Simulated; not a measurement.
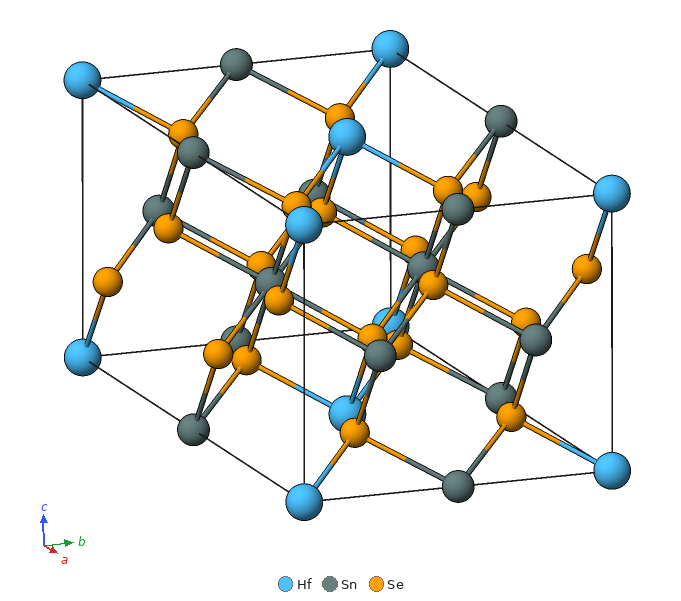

View slightly off an axis, drawn as a ball-and-stick model. The conventional unit cell is outlined; an atom on or near a face, edge or corner is repeated at each equivalent position.

HfSn$_{3}$Se$_{8}$, space group C2/m (No. 12), a = 14.071 Å, b = 7.719 Å, c = 6.686 Å, α = 90.00°, β = 90.15°, γ = 90.00°. Starting structure: a structure type filled with these elements by a generator (whether the compound takes this form wasn't checked). Earlier steps of the study, as a rule a relaxation of our own, may have changed the cell and positions, so they can lie some per cent off the listed ones. It went into a calculation with the program.

This one geometry was computed with an electronic-structure code (DFT, plane waves, PAW) at three levels of theory: PBE, PBEsol and r2SCAN.

> Which level gives the highest pressure at this volume, and what does that say about its equilibrium volume?

Highest: PBE (0.0 GPa), which points to the largest equilibrium volume. Lowest, with the smallest volume: PBEsol (-2.3 GPa). Levels within 0.5 GPa of each other can't be told apart.

> How does the band gap change with the level of theory?

PBEsol: a gap of 0.14 eV, indirect; PBE: a gap of 0.20 eV, indirect; r2SCAN: a gap of 0.48 eV, indirect.

> Collect the results in a table.

| level | cutoff (eV) | k-mesh of the run's cell | gap (eV) | pressure (GPa) |
| --- | --- | --- | --- | --- |
| PBE | 420 | 6×6×6 | 0.20 | 0.0 |
| PBEsol | 420 | 6×6×6 | 0.14 | -2.3 |
| r2SCAN | 500 | 6×6×6 | 0.48 | -1.7 |

Gaps are taken on the k-mesh, the band path or extra points of each run.

Wall times with 12 atoms in the input: PBE single point, 5.4 min; PBEsol single point, 5.7 min; r2SCAN single point, 11 min. They ran on 4 threads of Intel Xeon at 2.5 GHz (Skylake/Cascade Lake). Launch command: `dft run input.yaml --threads 4 --pin off --max-ram 8192MiB --backend cpu --events-out ev --progress --plain --runs-dir out`. This isn't a like-for-like benchmark. The hosts were shared, so the times are rough. The program was a development build.
